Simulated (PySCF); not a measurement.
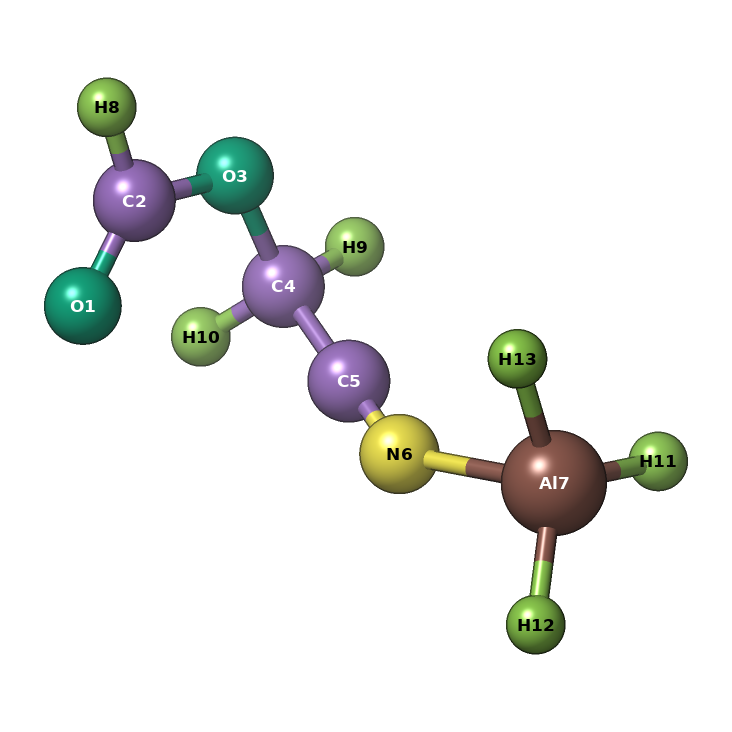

The computed structure is the end point of a GFN2-xTB optimisation. No frequency run is at hand to confirm it as a minimum. Properties computed with B3LYP/pcJ-1 indirect spin-spin coupling, non-relativistic, gas phase (PySCF 2.14.0). Isotopes: 27Al, 13C, 1H, 15N, 17O.

Give the spin–spin coupling constants of these pairs, with the number of bonds between them: N6/H13, N6/H11, N6/H9, N6/H10.

```csv
pair,bonds apart,J (Hz)
"N6, H13",2,−5.0
"N6, H11",2,−4.5
"N6, H9",3,−2.4
"N6, H10",3,−1.8
```

The geometry is semi-empirical. Around Al such bond lengths and angles can be off by a tenth of an ångström or more and by several degrees, and values that hang on the shape move with them.

Cost: the B3LYP/pcJ-1 indirect spin-spin coupling run behind this (13 atoms in its input) took 60 s of wall time on one thread of Arm Neoverse V1, with a peak memory of 0.97 GiB. The host was shared, so the time is rough.
